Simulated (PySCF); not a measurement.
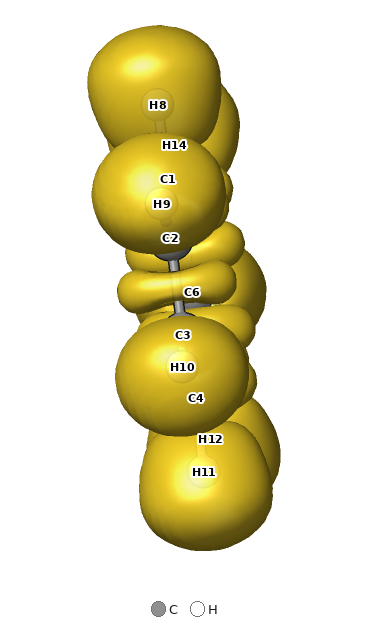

C₇H₇ (SMILES c1ccc[cH+]cc1) (charge +1). Isosurface of the electron localisation function at 0.75 (yellow), seen at an oblique angle. Core shells and regions of very low density are left out.

Geometry: PBE0-D3(BJ)/def2-SVP.

Method: CAM-B3LYP/def2-SVPD, SCF density, gas phase in PySCF.

```
atom    x (Å)    y (Å)    z (Å)
   C  -1.3348   0.8766   0.1967
   C  -1.5098  -0.5086   0.2332
   C  -0.5479  -1.5116   0.0927
   C   0.8255  -1.3778  -0.1232
   C   1.5779  -0.2074  -0.2444
   C   1.1421   1.1180  -0.1800
   C  -0.1542   1.6002   0.0149
   H  -2.2422   1.4737   0.3305
   H  -2.5360  -0.8535   0.3934
   H  -0.9204  -2.5386   0.1577
   H   1.3865  -2.3139  -0.2059
   H   2.6505  -0.3473  -0.4111
   H   1.9190   1.8795  -0.2998
   H  -0.2585   2.6895   0.0266
```

Identify the bonds, lone pairs and shells in this picture.

Answer. The ELF exceeds this value in seven regions between bonded C–C atoms (shared pairs) and seven regions around hydrogen nuclei.

Values along some short contacts:
C–C (1.40 Å): the ELF peaks at about 0.95 between the atoms; localised, covalent bonding. C–H (1.09 Å): the ELF climbs to about 1 towards the hydrogen, as it does in any bond to H (a covalent bond by its length).

The TDDFT CAM-B3LYP/def2-SVPD run behind this (14 atoms in its input) took 30 s on one thread of AMD EPYC 7B13, with a peak memory of 0.93 GiB. The host was shared with other jobs.
